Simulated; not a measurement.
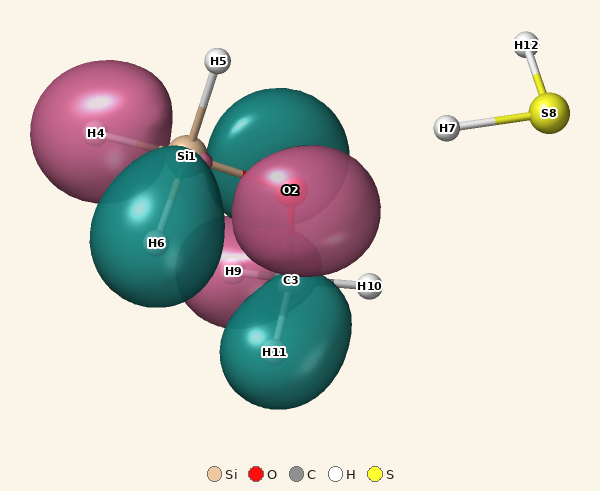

Figure. CH6OSi···H2S. The HOMO−1 at ±0.1 Å⁻³ᐟ² (teal and pink are the two phases), seen at a tilt.

The reactant side of a reaction path; geometry: PBE0-D4/def2-TZVP.

Theory: RKS PBE0-D4/def2-TZVPP.

Input

```
crystal:
  periodic: [false, false, false]
  atoms:
    - {symbol: Si, position_ang: [-1.087747, 0.971463, 1.114318]}
    - {symbol: O, position_ang: [-0.138268, 0.038612, 0.142759]}
    - {symbol: C, position_ang: [-0.670140, -0.991871, -0.665043]}
    - {symbol: H, position_ang: [-2.094916, 1.712037, 0.305580]}
    - {symbol: H, position_ang: [-0.173890, 1.912956, 1.798864]}
    - {symbol: H, position_ang: [-1.811998, 0.126587, 2.103201]}
    - {symbol: H, position_ang: [1.970266, -0.051618, -0.112929]}
    - {symbol: S, position_ang: [3.201480, -0.411195, -0.525441]}
    - {symbol: H, position_ang: [-1.367129, -0.591776, -1.409530]}
    - {symbol: H, position_ang: [0.158543, -1.475652, -1.184498]}
    - {symbol: H, position_ang: [-1.191313, -1.742039, -0.060159]}
    - {symbol: H, position_ang: [3.205112, 0.502495, -1.507324]}
basis:
  gaussian: {orbitals: def2-TZVPP}
hamiltonian: {xc: pbe0, dispersion: d4}
output: {orbitals: {seedname: orbitals}}
```

Command:

```sh
dft run in.yaml --threads 4 --pin off --events-out ev --progress --plain --max-ram 9574MiB
```

Describe this orbital and give its energy.

Its weight (Hirshfeld) is mainly on O2 (about 50 %), Si1 (about 15 %), C3 (about 10 %), H4 (about 10 %) and H6 (about 10 %). Its energy is −8.49 eV.

Run time: the PBE0-D4/def2-TZVPP run behind this (12 atoms in its input) needed 5.5 s of wall time on 4 threads of Intel Xeon at 2.5 GHz. The host was shared, and the program was a development build.
